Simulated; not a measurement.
# C2H7NOSn: geometry relaxation

C2H7NOSn, computed with RKS PBE0-D4/def2-SVP.

It belongs to a series of runs on one base structure; here: end point B relaxed. Figures and captions count atoms from 1; the log counts them from 0 in places.

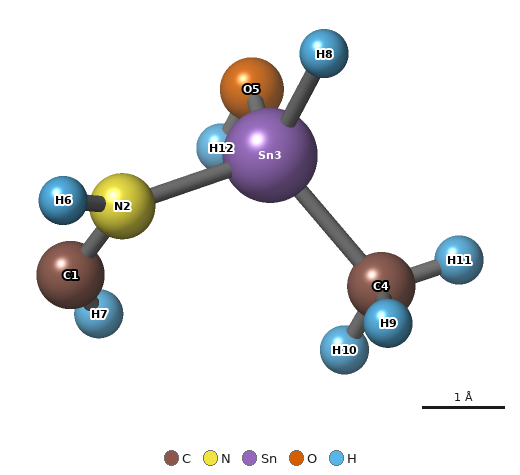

**Figure 1.** The starting structure (ball-and-stick view, seen at a tilt; atoms are numbered from 1 in the order of the input). Sticks mark near contacts.

## Input file
```yaml
crystal:
  periodic: [false, false, false]
  atoms:
    - { symbol: C, position_ang: [-1.1237, 1.5595, 1.0782] }
    - { symbol: "N", position_ang: [-0.9724, 0.4, 1.464] }
    - { symbol: Sn, position_ang: [0.3886, -0.7892, 0.5339] }
    - { symbol: C, position_ang: [-0.0142, -0.9926, -1.5263] }
    - { symbol: O, position_ang: [2.2118, 0.0396, 0.6815] }
    - { symbol: H, position_ang: [-1.69649, 0.48608, 2.20554] }
    - { symbol: H, position_ang: [-0.585, 2.0181, 0.2366] }
    - { symbol: H, position_ang: [0.4805, -2.3477, 1.3065] }
    - { symbol: H, position_ang: [-1.0871, -1.4524, -1.5678] }
    - { symbol: H, position_ang: [-0.0994, -0.0019, -1.9791] }
    - { symbol: H, position_ang: [0.6543, -1.645, -2.0034] }
    - { symbol: H, position_ang: [2.1364, 0.9213, 0.2456] }
basis:
  gaussian: { orbitals: def2-SVP }
hamiltonian:
  xc: pbe0
  dispersion: d4
relax:
  f_tol: 0.02
  max_steps: 50
```

Run as:
```bash
dft run input.yaml --threads 2 --pin off --max-ram 3072MiB --backend cpu --events-out ev --progress --plain --runs-dir out
```

## Output
```
The last accepted step is kept in [file] (removed where the run ends without a failure and the disk answers)
Engine: dft, x86_64-unknown-linux-gnu
Functional definition: PBE0
  parameter a = 0.25
  parameter kappa = 0.804
  parameter beta = 0.06672455060314922
  exchange = (1 - a)*pbe_x(kappa = kappa, mu = beta*pi^2/3) + a*exact_x
  correlation = pbe_c(beta = beta)
1382 factors; integrals over basis functions are off by at most 4.3e-4 eV
mean field evaluation 1: about -11530.3535 eV, gradient 7.3e1 eV
mean field evaluation 2: about -11515.2056 eV, gradient 1.1e2 eV
mean field evaluation 4: about -11541.9178 eV, gradient 5.7e0 eV
mean field evaluation 8: about -11542.0386 eV, gradient 1.3e-1 eV
mean field evaluation 16: about -11542.0387 eV, gradient 3.5e-5 eV
mean field -11542.03866605 eV, -424.1620975025 hartree, gradient 3.5e-5 eV, S^2 0.000000; 0 other end points of the search recorded, 0 dependent functions left out
the calculation of the forces begins
reference -11542.03869597 eV, -424.1620986020 hartree; 28, 28 occupied and 89, 89 virtual orbitals, 1382 factors
relax step   1: F+E_penalty+E_count = -11542.25580213 eV  Δ(F+E_penalty+E_count) = +0.000e0 eV  max|allowed force component| = 7.224e0 eV/Å  Δτ_max = 0.0000 Å  (28 SCF iters, accepted)
these checks for a lower state are left out or cut short: starts, cluster_reference, orbital_swaps, neighbouring_geometries, increment
1382 factors; integrals over basis functions are off by at most 3.6e-4 eV
mean field -11543.07793316 eV, -424.2002898645 hartree, gradient 2.3e-5 eV, S^2 0.000000; 0 other end points of the search recorded, 0 dependent functions left out
[... from here on the field's lines of each further geometry are left out, up to the last ...]
relax step   2: F+E_penalty+E_count = -11543.29393475 eV  Δ(F+E_penalty+E_count) = -1.038e0 eV  max|allowed force component| = 1.578e0 eV/Å  Δτ_max = 0.1930 Å  (31 SCF iters, accepted)
relax step   3: F+E_penalty+E_count = -11543.50788091 eV  Δ(F+E_penalty+E_count) = -2.139e-1 eV  max|allowed force component| = 1.011e0 eV/Å  Δτ_max = 0.1932 Å  (31 SCF iters, accepted)
relax step   4: F+E_penalty+E_count = -11543.59982450 eV  Δ(F+E_penalty+E_count) = -9.194e-2 eV  max|allowed force component| = 7.949e-1 eV/Å  Δτ_max = 0.1046 Å  (31 SCF iters, accepted)
relax step   5: F+E_penalty+E_count = -11543.61158760 eV  Δ(F+E_penalty+E_count) = -1.176e-2 eV  max|allowed force component| = 4.565e-1 eV/Å  Δτ_max = 0.2000 Å  (31 SCF iters, accepted)
relax step   6: F+E_penalty+E_count = -11543.63580400 eV  Δ(F+E_penalty+E_count) = -2.422e-2 eV  max|allowed force component| = 2.667e-1 eV/Å  Δτ_max = 0.1282 Å  (31 SCF iters, accepted)
relax step   7: F+E_penalty+E_count = -11543.64566548 eV  Δ(F+E_penalty+E_count) = -9.861e-3 eV  max|allowed force component| = 4.448e-1 eV/Å  Δτ_max = 0.0731 Å  (32 SCF iters, accepted)
relax step   8: F+E_penalty+E_count = -11543.65697405 eV  Δ(F+E_penalty+E_count) = -1.131e-2 eV  max|allowed force component| = 7.437e-2 eV/Å  Δτ_max = 0.0996 Å  (32 SCF iters, accepted)
relax step   9: F+E_penalty+E_count = -11543.66286581 eV  Δ(F+E_penalty+E_count) = -5.892e-3 eV  max|allowed force component| = 7.258e-2 eV/Å  Δτ_max = 0.1405 Å  (32 SCF iters, accepted)
relax step  10: F+E_penalty+E_count = -11543.66667269 eV  Δ(F+E_penalty+E_count) = -3.807e-3 eV  max|allowed force component| = 2.636e-1 eV/Å  Δτ_max = 0.1952 Å  (31 SCF iters, accepted)
relax step  11: F+E_penalty+E_count = -11543.66633098 eV  Δ(F+E_penalty+E_count) = +3.417e-4 eV  max|allowed force component| = 5.361e-1 eV/Å  Δτ_max = 0.1214 Å  (32 SCF iters, rejected (line search))
relax step  12: F+E_penalty+E_count = -11543.67321461 eV  Δ(F+E_penalty+E_count) = -6.542e-3 eV  max|allowed force component| = 1.108e-1 eV/Å  Δτ_max = 0.0607 Å  (32 SCF iters, accepted)
relax step  13: F+E_penalty+E_count = -11543.67799636 eV  Δ(F+E_penalty+E_count) = -4.782e-3 eV  max|allowed force component| = 3.437e-2 eV/Å  Δτ_max = 0.1000 Å  (32 SCF iters, accepted)
relax step  14: F+E_penalty+E_count = -11543.68095037 eV  Δ(F+E_penalty+E_count) = -2.954e-3 eV  max|allowed force component| = 2.422e-1 eV/Å  Δτ_max = 0.1463 Å  (30 SCF iters, accepted)
relax step  15: F+E_penalty+E_count = -11543.68234259 eV  Δ(F+E_penalty+E_count) = -1.392e-3 eV  max|allowed force component| = 1.930e-1 eV/Å  Δτ_max = 0.1014 Å  (32 SCF iters, accepted)
relax step  16: F+E_penalty+E_count = -11543.68529190 eV  Δ(F+E_penalty+E_count) = -2.949e-3 eV  max|allowed force component| = 1.397e-1 eV/Å  Δτ_max = 0.0526 Å  (32 SCF iters, accepted)
relax step  17: F+E_penalty+E_count = -11543.68680109 eV  Δ(F+E_penalty+E_count) = -1.509e-3 eV  max|allowed force component| = 3.489e-2 eV/Å  Δτ_max = 0.0511 Å  (32 SCF iters, accepted)
relax step  18: F+E_penalty+E_count = -11543.68761776 eV  Δ(F+E_penalty+E_count) = -8.167e-4 eV  max|allowed force component| = 6.963e-2 eV/Å  Δτ_max = 0.0841 Å  (32 SCF iters, accepted)
relax step  19: F+E_penalty+E_count = -11543.68780631 eV  Δ(F+E_penalty+E_count) = -1.885e-4 eV  max|allowed force component| = 1.172e-1 eV/Å  Δτ_max = 0.0589 Å  (32 SCF iters, accepted)
relax step  20: F+E_penalty+E_count = -11543.68830425 eV  Δ(F+E_penalty+E_count) = -4.979e-4 eV  max|allowed force component| = 9.760e-2 eV/Å  Δτ_max = 0.0204 Å  (27 SCF iters, accepted)
relax step  21: F+E_penalty+E_count = -11543.68858440 eV  Δ(F+E_penalty+E_count) = -2.802e-4 eV  max|allowed force component| = 1.627e-2 eV/Å  Δτ_max = 0.0153 Å  (26 SCF iters, accepted)
relax step  22: F+E_penalty+E_count = -11543.68868361 eV  Δ(F+E_penalty+E_count) = -9.920e-5 eV  max|allowed force component| = 8.556e-3 eV/Å  Δτ_max = 0.0241 Å  (33 SCF iters, accepted)
the calculation of the forces begins
reference -11543.47530882 eV, -424.2148931506 hartree; 28, 28 occupied and 89, 89 virtual orbitals, 1382 factors
relax step  23: F+E_penalty+E_count = -11543.68874228 eV  Δ(F+E_penalty+E_count) = -5.867e-5 eV  max|allowed force component| = 1.287e-2 eV/Å  Δτ_max = 0.0287 Å  (32 SCF iters, accepted)
```

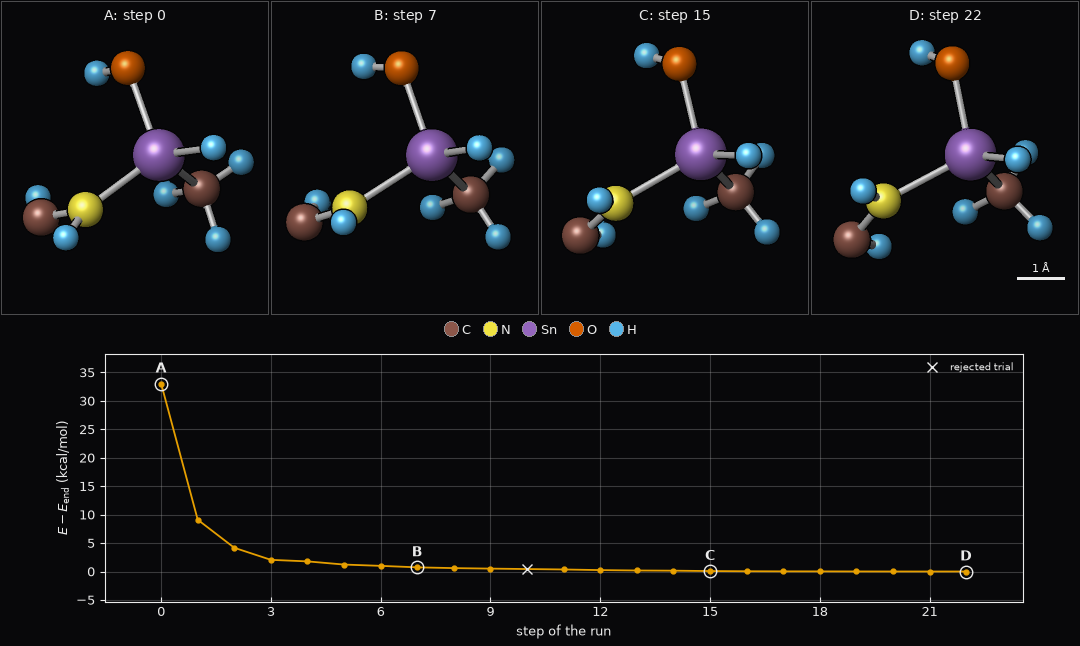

**Figure 2.** Frames of the relaxation (ball-and-stick view, seen at a tilt) above the curves, on which the letters mark them (the first geometry is step 0 here and step 1 in the log).

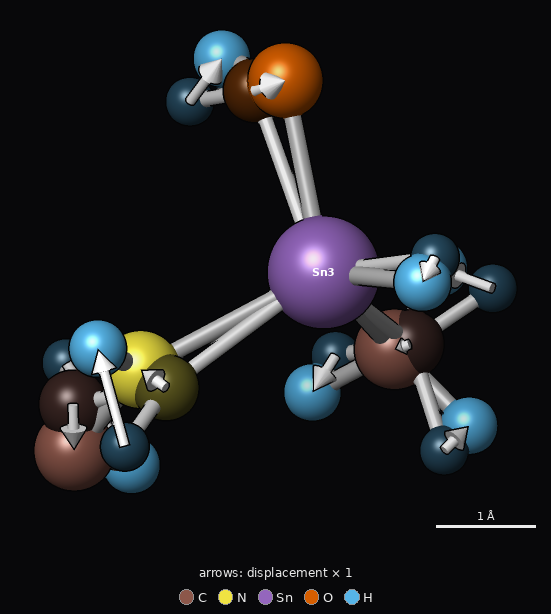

**Figure 3.** Start (faint) and end (solid) with the displacements as white arrows, at true length (ball-and-stick view, seen at a tilt). The two geometries are laid on each other by the best rigid fit. Over 22 geometry steps the energy falls by 33.0 kcal/mol. The largest force component goes from 7.2 to 0.013 eV/Å. The line search rejected the trial step at point 10 (counted from 0) and went back. H7 moves most after the best rigid fit: 1.23 Å. Largest moves by element: H 1.23 Å, C 0.50 Å, O 0.47 Å, N 0.37 Å, Sn 0.05 Å. Among the contacts that change: N2–Sn3 2.033 → 2.132 Å, C1–N2 1.231 → 1.307 Å, C4–H9 1.168 → 1.099 Å, C4–H11 1.049 → 1.099 Å. Among the angles that change: Sn3–N2–H6 147.2° → 114.9°, C1–N2–H6 93.4° → 115.0°, N2–C1–H7 124.9° → 107.7°. (Atoms are counted from 1 in the order of the input.)

```
1382 factors; integrals over basis functions are off by at most 5.5e-4 eV
mean field -11543.47527827 eV, -424.2148920279 hartree, gradient 7.6e-6 eV, S^2 0.000000; 1 other end points of the search recorded, 0 dependent functions left out
the calculation of the forces begins
reference -11543.47530882 eV, -424.2148931506 hartree; 28, 28 occupied and 89, 89 virtual orbitals, 1382 factors
Total energy: -11543.68877283 eV, -424.2227378081 hartree
Atom 0 at    -1.553601     1.612248     0.832378 Å, force     0.000795    -0.002137     0.003147 eV/Å
Atom 1 at    -0.795053     0.718578     1.409815 Å, force    -0.005908     0.004638    -0.000036 eV/Å
Atom 2 at     0.380723    -0.842212     0.556913 Å, force    -0.003619     0.003556    -0.000023 eV/Å
Atom 3 at    -0.062751    -0.820203    -1.532908 Å, force     0.000064    -0.004035    -0.010757 eV/Å
Atom 4 at     2.283304    -0.400457     0.925769 Å, force     0.000440     0.005019    -0.002440 eV/Å
Atom 5 at    -0.750682     0.783121     2.429208 Å, force     0.000443     0.000739    -0.011307 eV/Å
Atom 6 at    -1.512335     1.432182    -0.274671 Å, force     0.005691    -0.003548     0.009393 eV/Å
Atom 7 at     0.163165    -2.297852     1.429412 Å, force     0.001384     0.000402     0.000719 eV/Å
Atom 8 at    -0.792186    -1.606733    -1.771291 Å, force     0.011003     0.009541     0.002399 eV/Å
Atom 9 at    -0.480714     0.157203    -1.814097 Å, force     0.004995    -0.010384     0.003573 eV/Å
Atom 10 at     0.865349    -0.998949    -2.093374 Å, force    -0.012869     0.003165     0.003266 eV/Å
Atom 11 at     2.548092     0.458854     0.578085 Å, force    -0.002421    -0.006956     0.002067 eV/Å
Dipole moment:     0.207746    -0.451576    -0.341153 e Å
```

## Trajectory as extended XYZ (Å, eV, eV/Å), 9 of the 23 frames kept, from step=1 to step=23
```
12
Properties=species:S:1:pos:R:3:forces:R:3 step=1 energy=-11542.25580
C    -1.1237    1.5595    1.0782   -1.7391   7.2240  -1.6189
N    -0.9724    0.4000    1.4640   -1.1386  -2.5676   2.3631
Sn    0.3886   -0.7892    0.5339    1.6169  -2.2219   0.1198
C    -0.0142   -0.9926   -1.5263   -3.7890   0.5638   0.8514
O     2.2118    0.0396    0.6815   -0.7350   0.9577  -0.3464
H    -1.6965    0.4861    2.2055    1.0117  -2.4287   0.1864
H    -0.5850    2.0181    0.2366    1.0387  -0.6892  -0.7337
H     0.4805   -2.3477    1.3065    0.1140   0.2600  -0.0253
H    -1.0871   -1.4524   -1.5678    1.7137   0.6288  -0.0792
H    -0.0994   -0.0019   -1.9791    0.2269   0.0762  -0.3357
H     0.6543   -1.6450   -2.0034    1.3505  -0.9920  -0.8600
H     2.1364    0.9213    0.2456    0.3294  -0.8111   0.4784
12
Properties=species:S:1:pos:R:3:forces:R:3 step=4 energy=-11543.59982
C    -1.1906    1.7299    0.9443    0.7949  -0.7084  -0.1895
N    -0.9589    0.4966    1.3731   -0.3528   0.7787   0.2013
Sn    0.4212   -0.9041    0.5315   -0.1364   0.3616   0.0579
C    -0.1464   -0.9804   -1.5327    0.4919  -0.0292  -0.2732
O     2.1535    0.0257    0.7890    0.0414   0.2039  -0.1372
H    -1.4731    0.2742    2.2394    0.1673  -0.1563  -0.4646
H    -0.4880    1.9015    0.0477   -0.5276  -0.1516   0.3583
H     0.5821   -2.3339    1.4598   -0.0415   0.0135  -0.0301
H    -1.1287   -1.4527   -1.6272   -0.1467  -0.0864  -0.0016
H    -0.2048    0.0508   -1.9298    0.0401  -0.2294   0.1211
H     0.6019   -1.5626   -2.1177   -0.3326   0.2879   0.2643
H     2.1251    0.9507    0.4978    0.0020  -0.2843   0.0933
12
Properties=species:S:1:pos:R:3:forces:R:3 step=7 energy=-11543.64567
C    -1.1583    1.7601    0.9597   -0.0420   0.0079   0.1543
N    -0.9307    0.5552    1.4197    0.1130   0.0870  -0.4448
Sn    0.3810   -0.8535    0.5163   -0.0456  -0.1949   0.1770
C    -0.1406   -0.9934   -1.5501   -0.0765   0.0594   0.0201
O     2.1662   -0.0363    0.7492    0.1274   0.0332  -0.0059
H    -1.4243    0.3021    2.2742   -0.0476  -0.0112   0.1001
H    -0.5437    1.8955    0.0243   -0.0395  -0.0787   0.0343
H     0.4698   -2.3057    1.4328   -0.0194   0.0576  -0.0416
H    -1.0234   -1.6384   -1.6651    0.0148   0.0128  -0.0036
H    -0.3768    0.0131   -1.9235   -0.0014  -0.0119  -0.0293
H     0.6979   -1.4120   -2.1240    0.0066   0.0206   0.0431
H     2.1761    0.9091    0.5616    0.0101   0.0182  -0.0037
12
Properties=species:S:1:pos:R:3:forces:R:3 step=9 energy=-11543.66287
C    -1.2661    1.7479    0.9421   -0.0050  -0.0123  -0.0105
N    -0.9217    0.5736    1.4042    0.0726  -0.0030  -0.0666
Sn    0.3967   -0.8536    0.5279   -0.0242   0.0598   0.0273
C    -0.1236   -0.9594   -1.5411   -0.0187   0.0025  -0.0139
O     2.2279   -0.1212    0.7681   -0.0349   0.0178  -0.0042
H    -1.3046    0.3389    2.3214   -0.0040  -0.0092   0.0277
H    -0.7670    1.8787   -0.0575   -0.0138  -0.0306   0.0012
H     0.4037   -2.2954    1.4524    0.0039  -0.0022  -0.0042
H    -0.9973   -1.6142   -1.6698    0.0166   0.0128   0.0049
H    -0.3683    0.0453   -1.9139    0.0003   0.0028   0.0242
H     0.7242   -1.3624   -2.1119    0.0038   0.0026   0.0056
H     2.2893    0.8175    0.5534    0.0035  -0.0410   0.0087
12
Properties=species:S:1:pos:R:3:forces:R:3 step=12 energy=-11543.67322
C    -1.3537    1.7030    0.8814    0.0928  -0.1086  -0.0080
N    -0.8977    0.5936    1.4098   -0.0092   0.0976  -0.0229
Sn    0.4013   -0.8542    0.5438   -0.0048   0.0447   0.0267
C    -0.1117   -0.9123   -1.5268   -0.0032   0.0057  -0.0348
O     2.2562   -0.1918    0.8112   -0.0263   0.0429  -0.0117
H    -1.1802    0.4220    2.3792    0.0066   0.0365  -0.0994
H    -0.9504    1.7695   -0.1703   -0.0650  -0.0521   0.1108
H     0.3585   -2.3024    1.4551    0.0065  -0.0063   0.0006
H    -0.9747   -1.5759   -1.6785    0.0124   0.0127   0.0064
H    -0.3708    0.1007   -1.8671   -0.0012  -0.0151   0.0065
H     0.7446   -1.2845   -2.1058   -0.0047   0.0073   0.0055
H     2.3719    0.7282    0.5432   -0.0039  -0.0655   0.0201
12
Properties=species:S:1:pos:R:3:forces:R:3 step=15 energy=-11543.68234
C    -1.4558    1.6580    0.8405    0.0765  -0.1879   0.0511
N    -0.8426    0.6529    1.4194   -0.1885   0.1526  -0.0297
Sn    0.3946   -0.8456    0.5516    0.0215  -0.0175   0.0129
C    -0.0906   -0.8621   -1.5291   -0.0098   0.0071   0.0027
O     2.2767   -0.2966    0.8749    0.0122   0.0374  -0.0180
H    -0.9805    0.5852    2.4344    0.0707   0.0586  -0.1930
H    -1.2410    1.6050   -0.2650    0.0326  -0.0188   0.1547
H     0.2803   -2.3053    1.4385   -0.0125   0.0020  -0.0011
H    -0.9069   -1.5752   -1.7135    0.0253   0.0178   0.0006
H    -0.4129    0.1428   -1.8383    0.0089  -0.0226  -0.0079
H     0.7967   -1.1594   -2.1056   -0.0218   0.0124   0.0152
H     2.4753    0.5960    0.5674   -0.0151  -0.0410   0.0126
12
Properties=species:S:1:pos:R:3:forces:R:3 step=17 energy=-11543.68680
C    -1.4904    1.6442    0.8422    0.0316  -0.0349  -0.0141
N    -0.8318    0.6705    1.4148   -0.0149   0.0151   0.0043
Sn    0.3904   -0.8456    0.5528   -0.0001   0.0166  -0.0084
C    -0.0809   -0.8504   -1.5302    0.0074  -0.0002  -0.0036
O     2.2788   -0.3250    0.8890   -0.0050  -0.0049  -0.0034
H    -0.9009    0.6419    2.4339   -0.0036   0.0107   0.0112
H    -1.3228    1.5574   -0.2648   -0.0182   0.0077   0.0080
H     0.2395   -2.3023    1.4363   -0.0010  -0.0111   0.0083
H    -0.8744   -1.5833   -1.7315    0.0061   0.0041  -0.0018
H    -0.4250    0.1477   -1.8361   -0.0026  -0.0010   0.0028
H     0.8201   -1.1180   -2.0987   -0.0037  -0.0011  -0.0053
H     2.4909    0.5587    0.5676    0.0040  -0.0011   0.0018
12
Properties=species:S:1:pos:R:3:forces:R:3 step=20 energy=-11543.68830
C    -1.5351    1.6225    0.8346    0.0132  -0.0394   0.0132
N    -0.8077    0.7033    1.4133    0.0016   0.0073   0.0692
Sn    0.3838   -0.8426    0.5557   -0.0014  -0.0022   0.0090
C    -0.0674   -0.8293   -1.5322    0.0090   0.0034  -0.0131
O     2.2831   -0.3757    0.9143   -0.0161   0.0161  -0.0130
H    -0.7944    0.7376    2.4370   -0.0097   0.0198  -0.0976
H    -1.4579    1.4665   -0.2745    0.0019   0.0118   0.0139
H     0.1856   -2.2992    1.4318    0.0044   0.0022  -0.0006
H    -0.8227   -1.5941   -1.7596    0.0040   0.0049   0.0044
H    -0.4539    0.1580   -1.8227   -0.0033  -0.0047   0.0023
H     0.8516   -1.0433   -2.0950   -0.0056  -0.0001   0.0028
H     2.5283    0.4921    0.5724    0.0020  -0.0190   0.0096
12
Properties=species:S:1:pos:R:3:forces:R:3 step=23 energy=-11543.68874
C    -1.5536    1.6122    0.8324    0.0008  -0.0021   0.0031
N    -0.7951    0.7186    1.4098   -0.0059   0.0046   0.0000
Sn    0.3807   -0.8422    0.5569   -0.0036   0.0036   0.0000
C    -0.0628   -0.8202   -1.5329    0.0001  -0.0040  -0.0108
O     2.2833   -0.4005    0.9258    0.0004   0.0050  -0.0024
H    -0.7507    0.7831    2.4292    0.0004   0.0007  -0.0113
H    -1.5123    1.4322   -0.2747    0.0057  -0.0035   0.0094
H     0.1632   -2.2979    1.4294    0.0014   0.0004   0.0007
H    -0.7922   -1.6067   -1.7713    0.0110   0.0095   0.0024
H    -0.4807    0.1572   -1.8141    0.0050  -0.0104   0.0036
H     0.8653   -0.9989   -2.0934   -0.0129   0.0032   0.0033
H     2.5481    0.4589    0.5781   -0.0024  -0.0070   0.0021
```

## Results in brief

- outcome: converged
- total energy: −11543.6888 eV
- mean-field energy: −11543.4753 eV
- largest force (length of the vector) at the end: 0.015 eV/Å
- hardware: 2 threads of AMD EPYC (Zen 3), 16 GiB of memory available, shared host
- wall time: 71 s (CPU time 2.3 min)
- peak memory: 0.33 GiB
